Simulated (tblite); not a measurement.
**Frequency calculation, with input and output: C5H14BNSi2**

C5H14BNSi2, computed with GFN2-xTB harmonic vibrations, gas phase (tblite 0.8.0).

It belongs to a series of runs on one base structure; here: H on C replaced by BMe2.

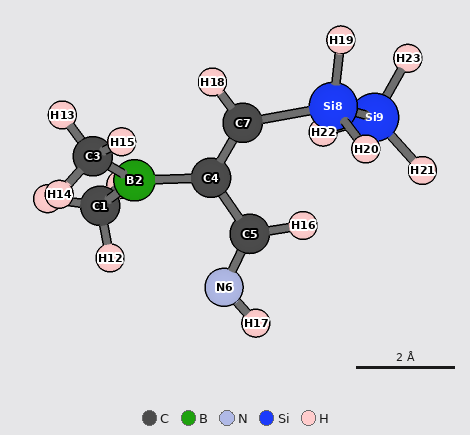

**Figure 1.** The input geometry (ball-and-stick view, seen at a tilt; atoms are numbered from 1 in the order of the input).

Input:
```
{"job": {"kind": "ir", "xc": "GFN2-xTB", "basis": "xTB"}, "charge": 0, "multiplicity": 1}
C      2.261770    -1.345556     1.016136
B      1.805382     0.054003     0.466882
C      2.748250     1.312230     0.586918
C      0.378378     0.187404    -0.174815
C     -0.077183    -0.769737    -1.175031
N      0.666078    -1.686156    -1.617581
C     -0.478218     1.150525     0.223900
Si    -2.281294     1.385457    -0.281940
Si    -3.550556    -0.471939     0.257777
H      3.184940    -1.328479     1.589855
H      1.494477    -1.829426     1.617818
H      2.407918    -1.997066     0.154984
H      2.963015     1.528279     1.633506
H      3.713320     1.107792     0.125614
H      2.349366     2.216978     0.134581
H     -1.116105    -0.608025    -1.514764
H      0.243656    -2.294875    -2.314287
H     -0.107037     1.845736     0.968625
H     -2.720286     2.601239     0.422207
H     -2.334645     1.733661    -1.711829
H     -4.109697    -1.124243    -0.931790
H     -2.758669    -1.490987     0.955686
H     -4.687615    -0.149831     1.123504
```

The first line tells a small driver script what to run in tblite; the rest is the geometry in Å.

Run on 1 CPU thread, shared host.

Launch command:
```bash
OMP_NUM_THREADS=1 python <driver script> task.json out
```

What the program printed:
```
mode    cm-1     km/mol
  1      14.7      1.53
  2      37.7      0.45
  3      45.2      0.20
  4      55.0      1.83
  5      72.5      0.04
  6     107.6      1.07
  7     116.7      4.19
  8     129.1      0.28
  9     143.6      6.93
 10     176.7      2.53
 11     234.5      0.91
 12     268.3      4.34
 13     323.2      4.78
 14     377.6     17.58
 15     388.9     58.98
 16     446.6     36.05
 17     460.0     18.02
 18     465.6      1.41
 19     476.4      1.14
 20     547.5     15.67
 21     574.7      6.95
 22     646.1    308.31
 23     693.0    117.35
 24     708.5     82.74
 25     734.3     62.92
 26     766.6    218.37
 27     790.0    378.38
 28     816.1     74.09
 29     818.9    117.10
 30     839.1    210.72
 31     850.3     23.13
 32     854.9     14.71
 33     864.9     45.69
 34     867.2     78.77
 35     996.7     21.78
 36    1031.9     83.43
 37    1149.1    152.19
 38    1153.3     52.80
 39    1210.5    140.28
 40    1307.3     33.93
 41    1370.6     41.36
 42    1380.3     45.63
 43    1382.1     15.93
 44    1465.7      5.07
 45    1485.9      2.96
 46    1488.9      0.44
 47    1492.9      1.56
 48    1571.8     14.36
 49    1690.4    178.90
 50    2159.9    265.47
 51    2179.5    154.42
 52    2217.5    462.29
 53    2222.7    311.75
 54    2238.9    323.27
 55    2757.3    213.54
 56    3000.0     18.06
 57    3009.4     16.02
 58    3020.1     14.46
 59    3023.0     29.19
 60    3026.4     21.02
 61    3035.9     23.55
 62    3037.8     71.89
 63    3343.4     20.73
```

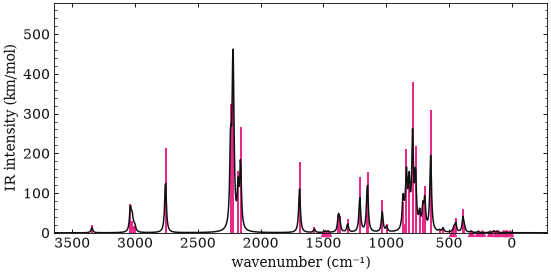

**Figure 2.** Harmonic infrared spectrum, unscaled: sticks (degenerate modes added up, dark ones marked on the axis) with a Lorentzian envelope of 16 cm⁻¹ full width, scaled to the tallest stick. 63 modes from 15 to 3343 cm⁻¹, none imaginary. The strongest line is at 2218 cm⁻¹ (462 km/mol).

Results in brief:

```json
{"quantity": "outcome", "value": "converged"}
{"quantity": "total energy", "value": "−690.2393 eV"}
{"quantity": "zero-point energy", "value": "106.0180 kcal/mol"}
{"quantity": "wall time", "value": "2.2 s"}
{"quantity": "peak memory", "value": "0.18 GiB"}
```

Hardware used: one thread of Arm Neoverse N1. The machine was shared with other jobs.
